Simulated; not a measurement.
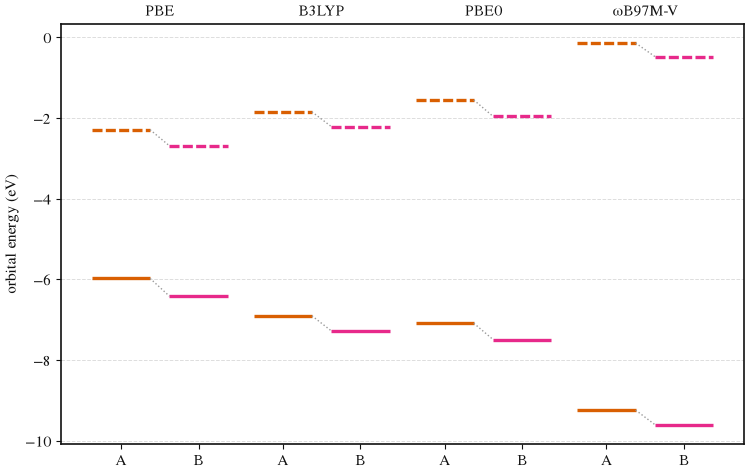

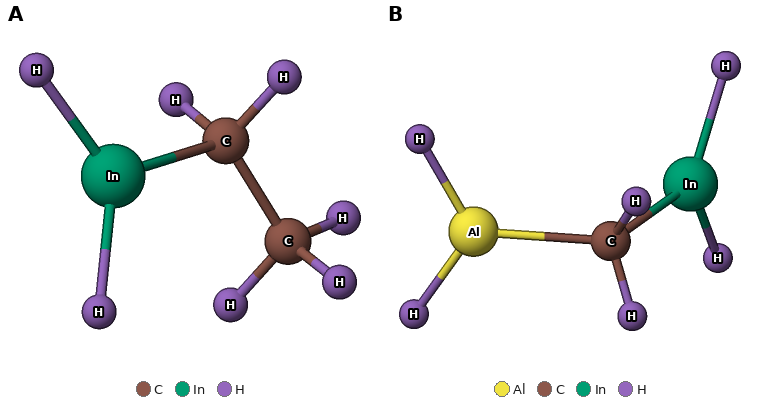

One change: A, C₂H₇In (SMILES C[CH2][InH2]), becomes B, CH₆AlIn (SMILES [AlH2][CH2][InH2]). CH₃ on C is replaced by AlH₂. HOMO (solid) and LUMO (dashed) computed in def2-TZVPP at PBE0-D4/def2-TZVP geometries, both minima by their frequencies, gas phase.

What does the change do to HOMO and LUMO?

PBE: the HOMO falls by 0.44 eV, the LUMO falls by 0.40 eV, and the separation goes from 3.69 to 3.73 eV. B3LYP: the HOMO falls by 0.37 eV, the LUMO falls by 0.37 eV, and the separation goes from 5.06 to 5.06 eV. PBE0: the HOMO falls by 0.41 eV, the LUMO falls by 0.41 eV, and the separation goes from 5.53 to 5.53 eV. ωB97M-V: the HOMO falls by 0.36 eV, the LUMO falls by 0.34 eV, and the separation goes from 9.10 to 9.12 eV.

Do the functionals agree on the effect?

They agree on the direction for both levels; the HOMO shift lies between −0.44 and −0.36 eV and the LUMO shift between −0.41 and −0.34 eV, while the separations themselves differ by up to 5.4 eV between functionals.

Known limits of this run: core potentials past krypton; spin-orbit coupling is left out, and with In it can shift these values.
